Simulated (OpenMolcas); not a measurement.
# C3H7NO (dimethylformamide) at 6 levels

Wanted: a comparison of 6 runs (B3LYP/6-31G*, PBE/6-31G*, SVWN5/6-31G*, TPSS/6-31G*, MP2/6-31G*) of C3H7NO (dimethylformamide). 

Program for the calculation: OpenMolcas 26.06.

## 1. The system as given

The species is C3H7NO (12 atoms), meant as a singlet with charge 0. SMILES: `CN(C)C=O`. The coordinates come from a PBE0-D4/def2-TZVP relaxation. This is one conformer, not always the lowest.

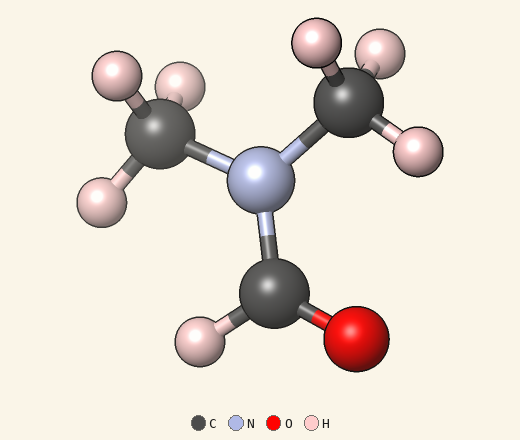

The structure, seen from a chosen angle (carbon dark grey, nitrogen light blue, oxygen red, hydrogen pink).

## 2. Energy and gradient at B3LYP/6-31G(d) (spherical functions) (run 1)

input.xyz reads:

```xyz
12

C     -1.241570    -0.325000     0.464820
N      0.012870     0.145170    -0.061240
C      1.140280    -0.742280    -0.008870
C      0.110330     1.387660    -0.586990
O     -0.789600     2.192680    -0.668500
H     -1.979020     0.466830     0.346660
H     -1.146260    -0.577460     1.525860
H     -1.577290    -1.217370    -0.073320
H      1.375440    -1.021620     1.023860
H      2.013580    -0.250280    -0.439540
H      0.947230    -1.660410    -0.574230
H      1.134020     1.602090    -0.948530
```

test.inp reads:

```
* C3H7NO Kohn-Sham DFT
&GATEWAY
BasLib=$CurrDir
Coord=input.xyz
Basis=6-31Gs
Group=NoSym
&SEWARD
GridInput
Grid=UltraFine
End of Grid
&SCF
KSDFT=B3LYP
Thresholds=1e-10 1e-07 1e-07 1e-05
PrOrbitals=1 1
&ALASKA
```

The basis set 6-31G* is read from a file made from the Basis Set Exchange's data (not shown).

On the command line:

```bash
export MOLCAS_MEM=1860
pymolcas test.inp > test.log
```

Log:

```text
--- Start Module: gateway ---
[...]
--- Stop Module: gateway /rc=_RC_ALL_IS_WELL_ ---
[...]
      Basis functions           84
[...]
--- Start Module: scf ---
[...]
       Convergence after  15 Iterations
[...]
::    Total KS-DFT energy                            -248.5069182971
[...]
      Total spin, S                                     0.0000000000
[...]
      Total electronic charge=   40.000000
      Total            charge=   -0.000000
[...]
      Dipole Moment (debye):
      Origin of the operator (angstrom)=   -0.1583    0.5239   -0.1678
                   X=  1.7371E+00               Y= -3.2528E+00               Z=  8.3931E-01           Total=  3.7819E+00
      Quadrupole Moment (debye*angstrom):
[...]
--- Stop Module: scf /rc=_RC_ALL_IS_WELL_ ---
[...]
--- Start Module: alaska ---
[...]
 *              Molecular gradients               *
 **************************************************
  Irreducible representation: a
 ------------------------------------------------------------------------------------------
                              X                       Y                       Z
 ------------------------------------------------------------------------------------------
  C1                5.82819223710462E-03    1.63284534462926E-03   -2.23399300300420E-03
  N2               -1.10386717825128E-03    4.17145618614434E-03   -1.38027755847325E-03
  C3               -4.53463174631707E-03    3.85798720303754E-03   -3.45175554795629E-04
  C4               -1.06812359612309E-02   -1.24503441100418E-03    3.37168824603840E-03
  O5                1.27043196778320E-02   -1.23370568332142E-02    1.53932769484522E-03
  H6                9.69781938277237E-04   -1.17065500841029E-03    2.09151794084119E-04
  H7                1.67043173749132E-04    7.79994670717543E-04   -2.28321964290190E-03
  H8                1.00805105661173E-03    2.04078550782594E-03    8.47892993436572E-04
[...]
--- Stop Module: alaska /rc=_RC_ALL_IS_WELL_ ---
[...]
```

It took 46 s on 1 thread of Arm Neoverse V2, shared host; peak memory 0.46 GiB.

## 3. Energy and forces at PBE/6-31G(d) (spherical functions) (run 2)

test.input reads:

```
&gateway
 baslib = $CurrDir
 coord
 12
 angstrom
 C       -1.241570      -0.325000       0.464820
 N        0.012870       0.145170      -0.061240
 C        1.140280      -0.742280      -0.008870
 C        0.110330       1.387660      -0.586990
 O       -0.789600       2.192680      -0.668500
 H       -1.979020       0.466830       0.346660
 H       -1.146260      -0.577460       1.525860
 H       -1.577290      -1.217370      -0.073320
 H        1.375440      -1.021620       1.023860
 H        2.013580      -0.250280      -0.439540
 H        0.947230      -1.660410      -0.574230
 H        1.134020       1.602090      -0.948530
 basis = 6-31Gs
 group = NoSym

&seward
 gridinput
 Grid=UltraFine
 End of Grid

&scf
 ksdft = PBE
 thresholds = 1e-10 1e-07 1e-07 1e-05
 prorbitals = 1

&alaska
```

The basis set 6-31G* is read from a file made from the Basis Set Exchange's data (not shown).

On the command line:

```bash
export MOLCAS_MEM=1860
pymolcas test.input > test.log
```

Log:

```text
--- Start Module: gateway ---
[...]
--- Stop Module: gateway /rc=_RC_ALL_IS_WELL_ ---
[...]
      Basis functions           84
[...]
--- Start Module: scf ---
[...]
       Convergence after  18 Iterations
[...]
::    Total KS-DFT energy                            -248.1980202005
[...]
      Total spin, S                                     0.0000000000
[...]
      Total electronic charge=   40.000000
      Total            charge=   -0.000000
[...]
      Dipole Moment (debye):
      Origin of the operator (angstrom)=   -0.1583    0.5239   -0.1678
                   X=  1.5963E+00               Y= -3.1993E+00               Z=  8.5565E-01           Total=  3.6763E+00
      Quadrupole Moment (debye*angstrom):
[...]
--- Stop Module: scf /rc=_RC_ALL_IS_WELL_ ---
[...]
--- Start Module: alaska ---
[...]
 *              Molecular gradients               *
 **************************************************
  Irreducible representation: a
 ------------------------------------------------------------------------------------------
                              X                       Y                       Z
 ------------------------------------------------------------------------------------------
  C1                1.35834411987990E-03    1.47953584152782E-03   -9.69441220310063E-04
  N2               -1.23908158093988E-03    9.73782273806290E-03   -3.58204642109294E-03
  C3               -6.54690660499391E-04    1.91284019712690E-03   -6.08858001555745E-04
  C4               -1.60709493118247E-02    2.76680427509482E-03    3.20924825513469E-03
  O5                2.53265194906582E-02   -2.30762630845192E-02    2.45989924225576E-03
  H6                4.53359562868227E-03   -6.09843972096735E-03    1.22266399474071E-03
  H7               -2.83975520442986E-04    1.99589558599433E-03   -7.29946770650125E-03
  H8                2.59132073779877E-03    6.27573618603483E-03    3.37752222428978E-03
[...]
--- Stop Module: alaska /rc=_RC_ALL_IS_WELL_ ---
[...]
```

Wall time 49 s (1 thread of Arm Neoverse V2, shared host); peak memory 0.46 GiB.

Runs 3 to 4 aren't shown in full; the table further down has their settings and results.

## 4. Energy and gradient at B3LYP/6-31G(d) (Cartesian functions) (run 5)

calc.inp reads:

```
* C3H7NO Kohn-Sham DFT

&gateway
  baslib=$CurrDir
  coord
  12
  angstrom
  C       -1.241570      -0.325000       0.464820
  N        0.012870       0.145170      -0.061240
  C        1.140280      -0.742280      -0.008870
  C        0.110330       1.387660      -0.586990
  O       -0.789600       2.192680      -0.668500
  H       -1.979020       0.466830       0.346660
  H       -1.146260      -0.577460       1.525860
  H       -1.577290      -1.217370      -0.073320
  H        1.375440      -1.021620       1.023860
  H        2.013580      -0.250280      -0.439540
  H        0.947230      -1.660410      -0.574230
  H        1.134020       1.602090      -0.948530
  basis=6-31Gs
  group=NoSym

&seward
  gridinput
  Grid=UltraFine
  End of Grid

&scf
  ksdft=B3LYP
  thresholds=1e-10 1e-07 1e-07 1e-05
  prorbitals=1 2

&alaska
```

The basis set 6-31G* is read from a file made from the Basis Set Exchange's data (not shown).

On the command line:

```bash
export MOLCAS_MEM=1860
pymolcas calc.inp > calc.log
```

Log:

```text
--- Start Module: gateway ---
[...]
--- Stop Module: gateway /rc=_RC_ALL_IS_WELL_ ---
[...]
      Basis functions           89
[...]
--- Start Module: scf ---
[...]
       Convergence after  15 Iterations
[...]
::    Total KS-DFT energy                            -248.5116313118
[...]
      Total spin, S                                     0.0000000000
[...]
      Total electronic charge=   40.000000
      Total            charge=   -0.000000
[...]
      Dipole Moment (debye):
      Origin of the operator (angstrom)=   -0.1583    0.5239   -0.1678
                   X=  1.7413E+00               Y= -3.2582E+00               Z=  8.4035E-01           Total=  3.7887E+00
      Quadrupole Moment (debye*angstrom):
[...]
--- Stop Module: scf /rc=_RC_ALL_IS_WELL_ ---
[...]
--- Start Module: alaska ---
[...]
 *              Molecular gradients               *
 **************************************************
  Irreducible representation: a
 ------------------------------------------------------------------------------------------
                              X                       Y                       Z
 ------------------------------------------------------------------------------------------
  C1                5.80830433973034E-03    1.60754337047786E-03   -2.21831916408366E-03
  N2               -1.07608550639271E-03    3.78242537941365E-03   -1.23137235376358E-03
  C3               -4.56031579287686E-03    3.84873185956458E-03   -3.34432142523267E-04
  C4               -1.06152748771517E-02   -7.49121272879211E-04    3.15451147207124E-03
  O5                1.25456077761541E-02   -1.22975060743293E-02    1.56619315342033E-03
  H6                9.60633694247370E-04   -1.09887031801970E-03    1.82648511886671E-04
  H7                1.55629454897388E-04    7.64467507386790E-04   -2.22846792681608E-03
  H8                9.76765169641514E-04    1.99579320625354E-03    8.28885247060818E-04
[...]
--- Stop Module: alaska /rc=_RC_ALL_IS_WELL_ ---
[...]
```

Run time: 50 s. Hardware: 1 thread of Arm Neoverse V2, shared host; peak memory 0.49 GiB.

## 5. A single-point energy at MP2/6-31G(d) (spherical functions) (run 6)

coord.xyz reads:

```xyz
12

C     -1.241570    -0.325000     0.464820
N      0.012870     0.145170    -0.061240
C      1.140280    -0.742280    -0.008870
C      0.110330     1.387660    -0.586990
O     -0.789600     2.192680    -0.668500
H     -1.979020     0.466830     0.346660
H     -1.146260    -0.577460     1.525860
H     -1.577290    -1.217370    -0.073320
H      1.375440    -1.021620     1.023860
H      2.013580    -0.250280    -0.439540
H      0.947230    -1.660410    -0.574230
H      1.134020     1.602090    -0.948530
```

calc.inp reads:

```
* C3H7NO MP2
&GATEWAY
BasLib=$CurrDir
Coord=coord.xyz
Basis=6-31Gs
Group=NoSym
&SEWARD
&SCF
Thresholds=1e-10 1e-07 1e-07 1e-05
PrOrbitals=1 1
&MBPT2
Frozen=5
```

The basis set 6-31G* is read from a file made from the Basis Set Exchange's data (not shown).

On the command line:

```bash
export MOLCAS_MEM=1860
pymolcas calc.inp > calc.log
```

Log:

```text
--- Start Module: gateway ---
[...]
--- Stop Module: gateway /rc=_RC_ALL_IS_WELL_ ---
[...]
      Basis functions           84
[...]
--- Start Module: scf ---
[...]
       Convergence after  15 Iterations
[...]
::    Total SCF energy                               -246.9886510919
[...]
      Total spin, S                                     0.0000000000
[...]
      Total electronic charge=   40.000000
      Total            charge=   -0.000000
[...]
      Dipole Moment (debye):
      Origin of the operator (angstrom)=   -0.1583    0.5239   -0.1678
                   X=  2.1737E+00               Y= -3.4099E+00               Z=  7.8494E-01           Total=  4.1193E+00
      Quadrupole Moment (debye*angstrom):
[...]
--- Stop Module: scf /rc=_RC_ALL_IS_WELL_ ---
[...]
--- Start Module: mbpt2 ---
[...]
WARNING!
Default frozen orbitals as non valence orbitals is overwritten by user input.
Default values:   5
[...]
       Reference weight ( Cref**2 )         =        0.81515
::    Total MBPT2 energy                             -247.7072074969
[...]
      Total MBPT2 calculations                           0.24      0.27
--- Stop Module: mbpt2 /rc=_RC_ALL_IS_WELL_ ---
[...]
```

Run time: 5.7 s. Hardware: 1 thread of Arm Neoverse V2, shared host; peak memory 0.46 GiB.

## 6. All runs side by side

```
run                               level  Cartesian functions      task  energy (Eh)  dipole moment (D) of the reference  HOMO energy (eV)  LUMO energy (eV)  wall time
  1  B3LYP/6-31G* (spherical functions)                   no  gradient  -248.506918                                3.78             -6.59              0.99       46 s
  2    PBE/6-31G* (spherical functions)                   no  gradient  -248.198020                                3.68             -5.41              0.14       49 s
  3  SVWN5/6-31G* (spherical functions)                   no  gradient  -246.409146                                3.77             -5.55             -0.08       35 s
  4   TPSS/6-31G* (spherical functions)                   no  gradient  -248.544767                                3.73             -5.53              0.28       64 s
  5  B3LYP/6-31G* (Cartesian functions)                  yes  gradient  -248.511631                                3.79             -6.60              0.98       50 s
  6    MP2/6-31G* (spherical functions)                   no    energy  -247.707207                                4.12            -10.11              5.58      5.7 s
```

## 7. Results

```
                                          quantity          value
                               run 6: total energy  -247.70721 Eh
         run 6: dipole moment (mean-field density)         4.12 D
        run 6: HOMO energy (Hartree–Fock orbitals)      -10.11 eV
        run 6: LUMO energy (Hartree–Fock orbitals)        5.58 eV
      run 6: HOMO–LUMO gap (Hartree–Fock orbitals)       15.69 eV
run 6: correlation energy (5 core orbitals frozen)     -718.6 mEh
```

What this shows: Over runs 1, 2, 3, 4, 5 the dipole moment (its size) runs from 3.68 D (PBE/6-31G*) to 3.79 D (B3LYP/6-31G*). Over runs 1, 2, 3, 4, 5 the HOMO–LUMO gap runs from 5.47 eV (SVWN5/6-31G*) to 7.58 eV (B3LYP/6-31G*). Totals of different functionals can't be ranked against each other. All runs together took 4.2 min, the longest 64 s.
